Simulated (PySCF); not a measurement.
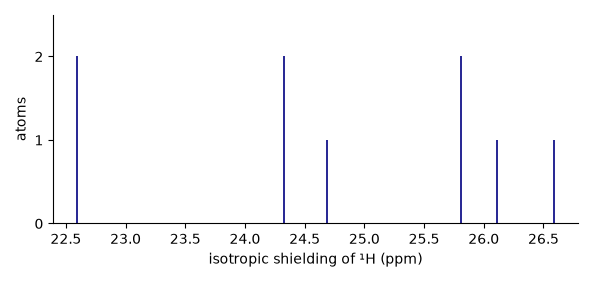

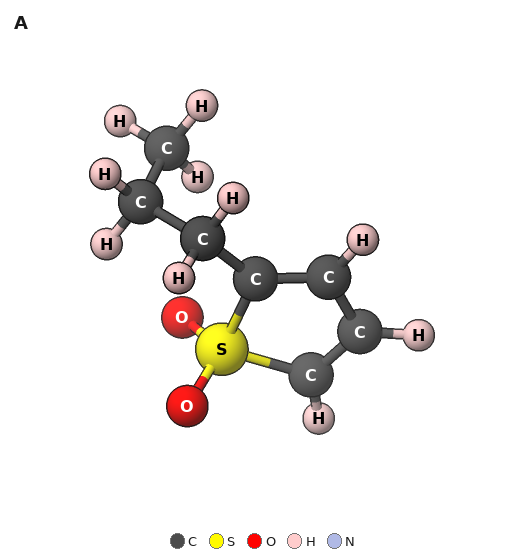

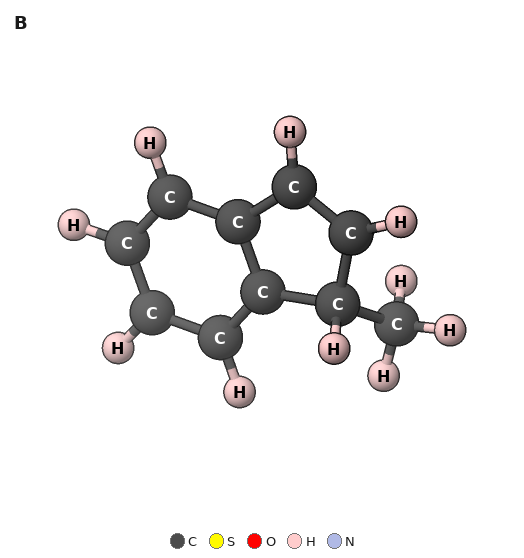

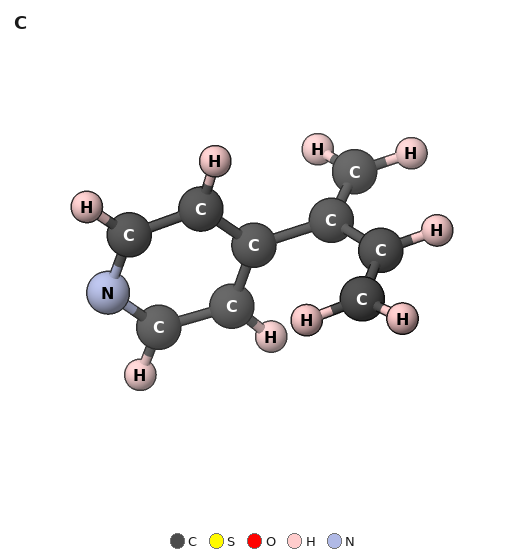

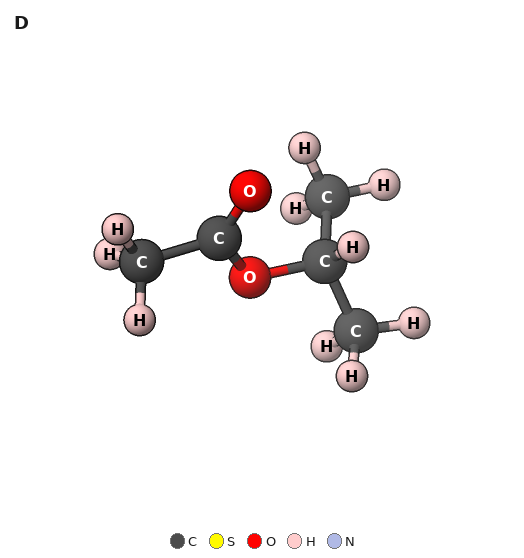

The sticks are computed shieldings of one of the molecules, for one fixed geometry (PBE0-D3(BJ)/def2-SVP) with near-equal lines merged to their mean. Low shielding means a high chemical shift. Method: GIAO ωB97X-D/pcSseg-1 NMR shielding, non-relativistic, gas phase (PySCF 2.14.0).

> Which molecule gives this pattern?

C, `C=CC(=C)c1ccncc1`. Its 9 H atoms give lines at 22.59 (2 atoms), 24.33 (2 atoms), 24.69, 25.81 (2 atoms), 26.11, 26.59 ppm.

Cost: 4 timed runs behind this (wB97X-D/pcSseg-1 NMR shielding; inputs of 17 to 20 atoms) took 25 to 60 s of wall time each, on one thread (processor not recorded).
